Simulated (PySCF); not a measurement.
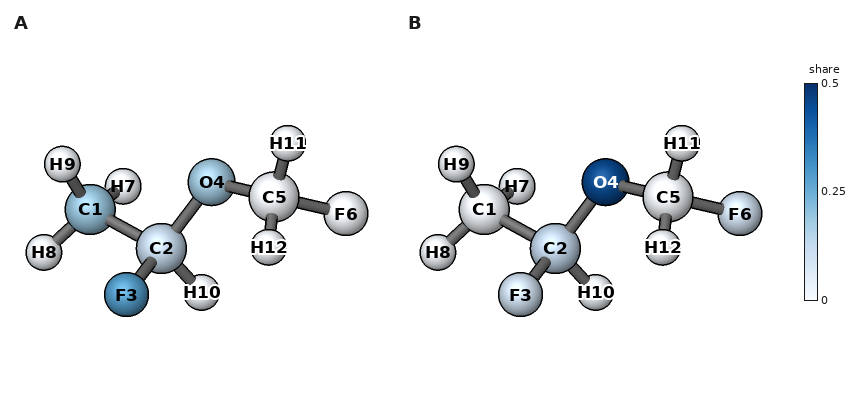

Each panel colours the atoms by their Löwdin share in one orbital (up to four of the largest shares; other atoms are shown as zero). Geometry: a frame of a GFN2-xTB molecular-dynamics simulation, not a minimum. Computed with PBE0/def2-SVPD (PySCF 2.14.0).

**The panels show the HOMO−2, HOMO, in some order. Which is which?**

A: HOMO−2, −10.29 eV; F3 0.28, C1 0.19, O4 0.18, C2 0.12
B: HOMO, −9.05 eV; O4 0.45, C2 0.12, F3 0.09, F6 0.09

Time and hardware: the TDDFT PBE0/def2-SVPD run behind this (12 atoms in its input) needed 48 s on one thread (processor not recorded).
